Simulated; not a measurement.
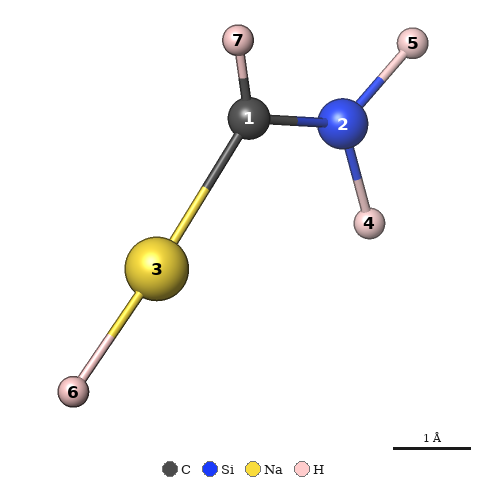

The atoms are numbered. State: charge −1, singlet. The computed structure is the end point of a PBE-D4/def2-SVPD optimisation. No frequency run is at hand to confirm it as a minimum.

Give these bond angles: Si2–C1–Na3, Si2–C1–H7, Na3–C1–H7, C1–Si2–H4, C1–Si2–H5, H4–Si2–H5, C1–Na3–H6.

```tsv
angle	degrees
Si2–C1–Na3	120.5
Si2–C1–H7	112.7
Na3–C1–H7	126.8
C1–Si2–H4	120.9
C1–Si2–H5	132.9
H4–Si2–H5	106.2
C1–Na3–H6	176.6
```

The calculation behind this (7 atoms in its input) took 82 s of wall time on 2 threads of Intel Xeon Platinum 8488C. The host was shared, so the time is rough. The program was a development build.
